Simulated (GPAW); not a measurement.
# Across a slab of P

P (space group Cmce, No. 64), with a = 3.328 Å, b = 11.223 Å and c = 4.521 Å. An unrelaxed 11.2 Å thick slab with its faces normal to [010] was run with PBE in GPAW. The curves are averages over planes parallel to the faces: above, the electron density less that of free spherical atoms; below, what this does to the electrostatic potential. Grey lines mark the atomic planes; the vacuum lies on both sides.

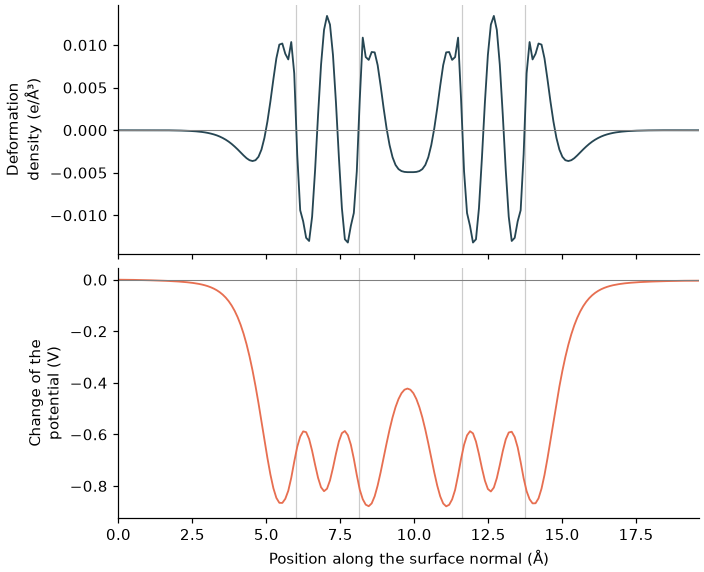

Averaged over the slab the potential changes by −0.68 V. Superposed free atoms alone have a mean inner potential of 12.47 V, so the slab comes to 11.79 V. The inner potential measures how far the electron clouds reach out, and bonding draws them in.

Unless a measurement is named, the values are calculated.

Wall times of the underlying runs (GPAW, PBE, P, cutoff 450 eV), all on 8 MPI ranks of Arm Neoverse V2, shared host:

| run | atoms | k-mesh | wall time |
| --- | --- | --- | --- |
| SCF and density | 4 | 6×4×6 | 7.3 s |
| slab of the crystal | – | 5×4×1 | 9.4 s |
